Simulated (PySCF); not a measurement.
## C$_{12}$H$_{14}$Cl$_{2}$Ta: geometry relaxation

C$_{12}$H$_{14}$Cl$_{2}$Ta (Ta(C5H4Me)2Cl2), multiplicity 2, computed with PBE0-D3(BJ)/def2-SVP geometry optimisation, gas phase (PySCF 2.14.0).

The run did not end well.

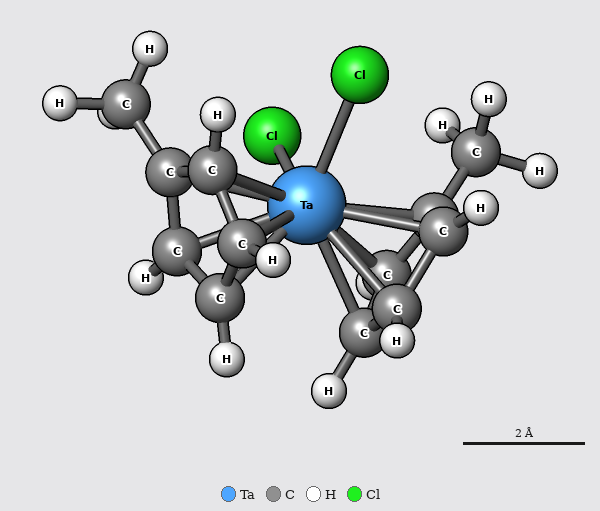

*The structure as given in the input (ball-and-stick view, seen at a tilt). Sticks mark near contacts.*

Outcome:

| quantity | value |
| --- | --- |
| outcome | stopped at the time limit |
| total energy | −1441.855944 hartree |
| ⟨S²⟩ | 0.754 |
| dipole moment | 5.06 D |
| point group | C1 |
| hardware | 1 CPU thread, shared host |
| wall time | 90 min |
| peak memory | 2.4 GiB |

The run was cut off by its time limit, so the output is incomplete.

Input file:
```
{"job": {"xc": "PBE0", "basis": "def2-SVP", "d3": "d3bj", "grid": 1, "maxiter": 40, "shake": 0.03, "kind": "geom"}, "charge": 0, "multiplicity": 2}
Ta     0.061940     0.027310     0.025020
C      0.300930     0.136400     2.306770
C      1.588300     0.183410     2.971430
C     -0.390150     1.276540     1.971120
C     -1.715400     0.774060     1.435360
C     -1.684860    -0.610650     1.489190
C     -0.406540    -1.025500     2.026950
H      2.286470    -0.672160     2.722590
H      1.496090     0.217270     4.137110
H      2.192230     1.080200     2.744580
H     -0.257420     2.299550     2.169110
H     -2.537430     1.402150     1.192800
H     -2.576110    -1.253260     1.207010
H     -0.175620    -2.028460     2.247730
C      0.272730    -0.369840    -2.307060
C      1.493290    -0.845460    -2.975540
C     -0.799540    -1.055760    -1.792680
C     -1.829780    -0.154240    -1.367060
C     -1.320920     1.119060    -1.600010
C     -0.117510     1.047790    -2.184260
H      2.309480    -0.239820    -2.866620
H      1.320620    -1.001990    -4.098180
H      1.749100    -1.855330    -2.706070
H     -0.919540    -2.157010    -1.831900
H     -2.751590    -0.460960    -1.038580
H     -1.901960     2.102180    -1.463430
H      0.559980     1.800640    -2.485370
Cl     1.815380     1.793320     0.054760
Cl     1.818360    -1.571620     0.045750
```

The first line tells a small driver script what to run in PySCF; the rest is the geometry in Å.

Launched with:
```bash
OMP_NUM_THREADS=1 python <driver script> task.json out
```

Log:
```
step   0  E = -1441.79173657  max force = 0.103929
step   1  E = -1441.84599916  max force = 0.033930
step   2  E = -1441.85162677  max force = 0.010219
step   3  E = -1441.85382065  max force = 0.008394
step   4  E = -1441.85455379  max force = 0.006518
step   5  E = -1441.85470617  max force = 0.005556
step   6  E = -1441.85477100  max force = 0.004570
step   7  E = -1441.85483197  max force = 0.003174
step   8  E = -1441.85489246  max force = 0.001436
step   9  E = -1441.85493740  max force = 0.001094
step  10  E = -1441.85497029  max force = 0.000949
step  11  E = -1441.85500132  max force = 0.001118
step  12  E = -1441.85503884  max force = 0.001079
step  13  E = -1441.85508350  max force = 0.001119
step  14  E = -1441.85514013  max force = 0.001160
step  15  E = -1441.85522474  max force = 0.001540
step  16  E = -1441.85535536  max force = 0.001710
step  17  E = -1441.85551259  max force = 0.001378
step  18  E = -1441.85564219  max force = 0.001437
step  19  E = -1441.85572502  max force = 0.001016
step  20  E = -1441.85578286  max force = 0.001336
step  21  E = -1441.85584273  max force = 0.001328
step  22  E = -1441.85588978  max force = 0.001026
step  23  E = -1441.85592017  max force = 0.000656
step  24  E = -1441.85594401  max force = 0.000764
optimisation timeout
```

Trajectory as extended XYZ (Å, eV, eV/Å), 4 of the 25 frames kept, from step=0 to step=24:
```
29
Properties=species:S:1:pos:R:3:forces:R:3 step=0 energy=-39233.15150
Ta    0.0619    0.0273    0.0250    0.2752   1.6240  -0.6809
C     0.3009    0.1364    2.3068    1.8891  -0.0627   1.6178
C     1.5883    0.1834    2.9714    2.7596  -0.4424   2.5437
C    -0.3901    1.2765    1.9711   -5.3442  -1.3544  -1.5997
C    -1.7154    0.7741    1.4354    3.0772   1.4481   1.8504
C    -1.6849   -0.6107    1.4892   -0.6306  -1.7807   0.4406
C    -0.4065   -1.0255    2.0269   -3.1271   0.2680  -0.6476
H     2.2865   -0.6722    2.7226   -0.8855   0.5533   0.1813
H     1.4961    0.2173    4.1371   -0.1216  -0.2600  -1.7600
H     2.1922    1.0802    2.7446   -0.3945  -0.0191  -0.2627
H    -0.2574    2.2995    2.1691    0.8625   1.3507   0.0936
H    -2.5374    1.4022    1.1928   -0.7138   0.5590  -0.5750
H    -2.5761   -1.2533    1.2070    1.3741   0.5291   0.2967
H    -0.1756   -2.0285    2.2477    0.6929  -1.2408   0.2021
C     0.2727   -0.3698   -2.3071    0.4080   3.2006  -0.7612
C     1.4933   -0.8455   -2.9755   -2.4615  -2.3224  -2.5314
C    -0.7995   -1.0558   -1.7927   -2.2666  -2.9822   0.0218
C    -1.8298   -0.1542   -1.3671    2.8503  -1.0051  -1.0335
C    -1.3209    1.1191   -1.6000   -3.8366   3.7359   0.8253
C    -0.1175    1.0478   -2.1843    3.2853  -2.7850  -1.4735
H     2.3095   -0.2398   -2.8666    2.4574   1.9757   0.5242
H     1.3206   -1.0020   -4.0982   -0.0478   0.6579   1.0524
H     1.7491   -1.8553   -2.7061    0.2731  -0.6088   0.7646
H    -0.9195   -2.1570   -1.8319    0.1289   0.5697   0.1811
H    -2.7516   -0.4610   -1.0386   -2.3971  -0.5182   0.9820
H    -1.9020    2.1022   -1.4634    0.9708  -1.5259   0.0658
H     0.5600    1.8006   -2.4854    0.5197   1.2026  -0.1679
Cl    1.8154    1.7933    0.0548   -0.0667  -0.3237  -0.2411
Cl    1.8184   -1.5716    0.0457    0.4698  -0.4431   0.0910
29
Properties=species:S:1:pos:R:3:forces:R:3 step=8 energy=-39234.87006
Ta    0.0270    0.0824    0.0159    0.0182   0.0704  -0.0310
C     0.3347    0.1148    2.4143    0.0337  -0.0410   0.0408
C     1.6877    0.1392    3.0395    0.0540   0.0268  -0.0002
C    -0.4730    1.2419    2.0737   -0.0400  -0.0014  -0.0362
C    -1.6984    0.7726    1.5539   -0.0251   0.0167   0.0120
C    -1.6706   -0.6508    1.5801    0.0028  -0.0539   0.0320
C    -0.4302   -1.0515    2.1167   -0.0368  -0.0084  -0.0469
H     2.2736   -0.7355    2.7252   -0.0076  -0.0032  -0.0089
H     1.6040    0.1298    4.1382   -0.0100  -0.0013   0.0017
H     2.2406    1.0387    2.7369   -0.0099  -0.0018  -0.0106
H    -0.1652    2.2827    2.1549   -0.0085  -0.0024   0.0205
H    -2.5209    1.3894    1.1954    0.0138   0.0106   0.0016
H    -2.4667   -1.3179    1.2547    0.0058  -0.0080  -0.0132
H    -0.0859   -2.0769    2.2352    0.0044   0.0045   0.0184
C     0.2170   -0.3014   -2.4199    0.0075   0.0551   0.0498
C     1.4306   -0.8342   -3.0995   -0.0164  -0.0724  -0.0589
C    -0.8688   -1.0581   -1.8740   -0.0310  -0.0192   0.0114
C    -1.8451   -0.1405   -1.3984    0.0067   0.0110  -0.0211
C    -1.3566    1.1813   -1.6160   -0.0464   0.0017   0.0479
C    -0.1017    1.0669   -2.2513    0.0512  -0.0286  -0.0738
H     2.2931   -0.1739   -2.9372    0.0096   0.0024   0.0093
H     1.2488   -0.9100   -4.1845    0.0018   0.0263   0.0051
H     1.6892   -1.8319   -2.7227    0.0181   0.0243   0.0258
H    -0.9345   -2.1450   -1.8682   -0.0256   0.0016   0.0107
H    -2.8136   -0.4004   -0.9769    0.0047  -0.0006   0.0020
H    -1.8614    2.1128   -1.3658   -0.0051   0.0025   0.0018
H     0.5503    1.8981   -2.5109    0.0178  -0.0198  -0.0009
Cl    1.8069    1.7404    0.0111   -0.0003  -0.0055   0.0016
Cl    1.7693   -1.6051    0.0101    0.0129   0.0136   0.0097
29
Properties=species:S:1:pos:R:3:forces:R:3 step=16 energy=-39234.88266
Ta    0.0361    0.1079    0.0203    0.0448   0.0416  -0.0028
C     0.3512    0.1006    2.4240    0.0481  -0.0179  -0.0461
C     1.7069    0.1935    3.0366    0.0337   0.0134   0.0211
C    -0.5144    1.1905    2.1052   -0.0291   0.0038   0.0102
C    -1.7154    0.6684    1.5786   -0.0122   0.0401  -0.0152
C    -1.6116   -0.7517    1.5723    0.0279  -0.0694  -0.0066
C    -0.3490   -1.0974    2.0956   -0.0407   0.0169   0.0289
H     2.3351   -0.6484    2.7153   -0.0068  -0.0052  -0.0080
H     1.6348    0.1799    4.1361   -0.0085  -0.0049   0.0009
H     2.2074    1.1217    2.7290   -0.0058  -0.0051  -0.0069
H    -0.2612    2.2428    2.2201   -0.0237   0.0051  -0.0088
H    -2.5656    1.2526    1.2298   -0.0009   0.0000   0.0152
H    -2.3636   -1.4547    1.2183   -0.0134   0.0050   0.0100
H     0.0510   -2.1046    2.1918   -0.0007   0.0020   0.0021
C     0.1860   -0.3034   -2.4242   -0.0223   0.0624   0.0023
C     1.3635   -0.8722   -3.1361   -0.0163  -0.0666  -0.0328
C    -0.9086   -1.0233   -1.8467   -0.0437   0.0036  -0.0110
C    -1.8514   -0.0707   -1.3669    0.0245   0.0102   0.0018
C    -1.3248    1.2344   -1.5974   -0.0596  -0.0198   0.0301
C    -0.0863    1.0733   -2.2597    0.0879  -0.0248  -0.0067
H     2.2355   -0.2115   -3.0398    0.0096  -0.0034   0.0075
H     1.1294   -0.9856   -4.2076    0.0032   0.0202   0.0031
H     1.6354   -1.8564   -2.7341    0.0145   0.0175   0.0214
H    -1.0147   -2.1070   -1.8358   -0.0054   0.0009   0.0075
H    -2.8195   -0.2975   -0.9258   -0.0007  -0.0045  -0.0156
H    -1.7987    2.1828   -1.3499    0.0037   0.0039   0.0087
H     0.5932    1.8785   -2.5311   -0.0036  -0.0073  -0.0153
Cl    1.7533    1.8257    0.0421    0.0089  -0.0090   0.0004
Cl    1.8465   -1.5103   -0.0296   -0.0133  -0.0088   0.0048
29
Properties=species:S:1:pos:R:3:forces:R:3 step=24 energy=-39234.89868
Ta    0.0574    0.1373    0.0193   -0.0140   0.0087  -0.0088
C     0.3515    0.1720    2.4225    0.0175  -0.0059  -0.0153
C     1.7010    0.2782    3.0477    0.0088   0.0033   0.0070
C    -0.5198    1.2496    2.0697   -0.0059  -0.0025   0.0271
C    -1.7127    0.7041    1.5473    0.0012   0.0266   0.0010
C    -1.5988   -0.7160    1.5750    0.0103  -0.0161  -0.0103
C    -0.3408   -1.0362    2.1220   -0.0062   0.0033   0.0035
H     2.3277   -0.5753    2.7543   -0.0013   0.0004  -0.0024
H     1.6157    0.2913    4.1463   -0.0024  -0.0001   0.0004
H     2.2089    1.1954    2.7211   -0.0023   0.0001  -0.0017
H    -0.2823    2.3072    2.1678   -0.0062   0.0015  -0.0071
H    -2.5664    1.2759    1.1879   -0.0020  -0.0023   0.0027
H    -2.3422   -1.4322    1.2284   -0.0070   0.0051   0.0025
H     0.0688   -2.0368    2.2434   -0.0054  -0.0018  -0.0041
C     0.1566   -0.4084   -2.4192    0.0018   0.0089  -0.0058
C     1.2493   -1.1466   -3.1105   -0.0077  -0.0176  -0.0094
C    -1.0045   -0.9755   -1.8076   -0.0121  -0.0117   0.0104
C    -1.8340    0.0950   -1.3680    0.0056  -0.0048   0.0048
C    -1.1643    1.3221   -1.6442   -0.0203  -0.0044   0.0157
C     0.0502    0.9933   -2.2999    0.0393  -0.0147  -0.0081
H     2.1881   -0.5775   -3.0822    0.0040  -0.0013   0.0040
H     0.9733   -1.3107   -4.1651    0.0035   0.0089  -0.0004
H     1.4305   -2.1210   -2.6395    0.0052   0.0055   0.0045
H    -1.2335   -2.0387   -1.7524    0.0017  -0.0005  -0.0009
H    -2.8226   -0.0095   -0.9270   -0.0012   0.0014  -0.0056
H    -1.5268    2.3272   -1.4355    0.0014   0.0017  -0.0001
H     0.8158    1.7032   -2.6055   -0.0046   0.0003  -0.0054
Cl    1.8123    1.8165    0.0399   -0.0047   0.0033   0.0043
Cl    1.8220   -1.5261   -0.0056    0.0029   0.0046  -0.0024
```

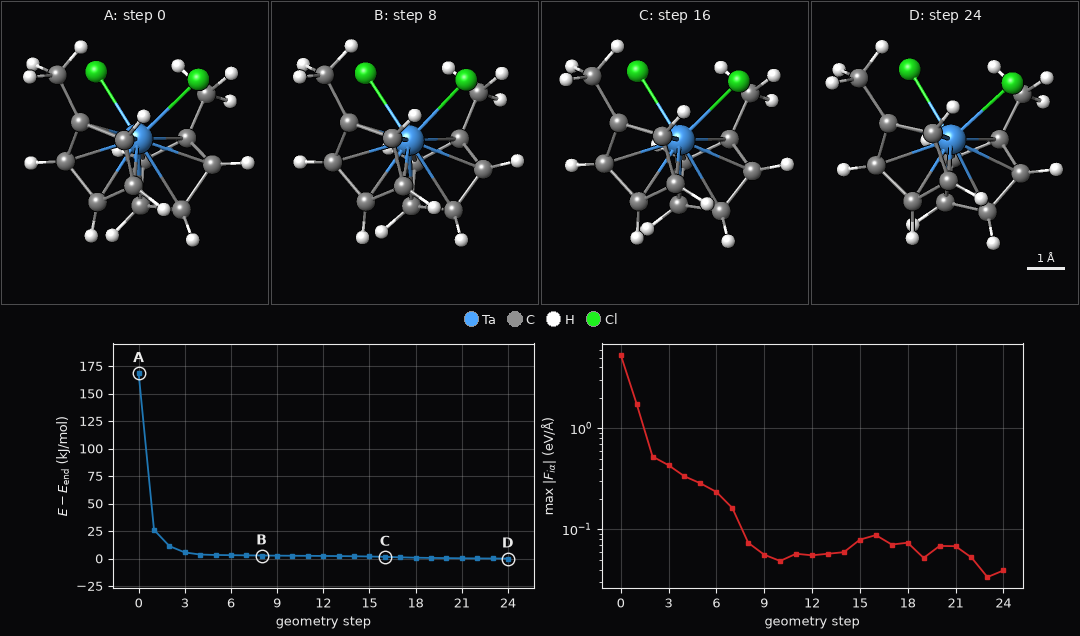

*Frames of the relaxation (ball-and-stick view, seen at a tilt) above the curves, on which the letters mark them (steps are counted from 0).*

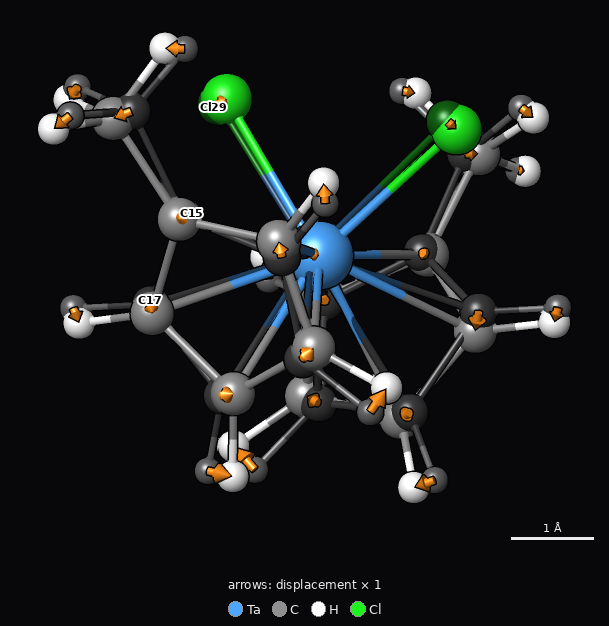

*Start (faint) and end (solid) with the displacements as orange arrows, at true length (ball-and-stick view, seen at a tilt). The two geometries are laid on each other by the best rigid fit.*

The run was cut off at its time limit before the relaxation converged, so the last structure is only a point on the way. After 24 geometry steps the energy has fallen by 168.6 kJ/mol. Largest force component: 5.3 eV/Å at the start, 0.039 eV/Å at the end. The largest move after the best rigid fit is that of H13, 0.41 Å. By element the largest moves are H 0.41 Å, C 0.28 Å, Cl 0.15 Å, Ta 0.11 Å. Among the contacts that change: Ta1–C7 2.310 → 2.441 Å, Ta1–C15 2.375 → 2.501 Å, Ta1–C2 2.297 → 2.421 Å, Ta1–C17 2.285 → 2.388 Å. Among the angles that change: Ta1–C4–H11 130.4° → 118.3°, H22–C16–H23 98.8° → 108.6°, Ta1–C5–H12 128.7° → 119.4°. (Atoms are counted from 1 in the order of the input.)

Hardware used: one thread of Arm Neoverse V1. The machine was shared with other jobs.
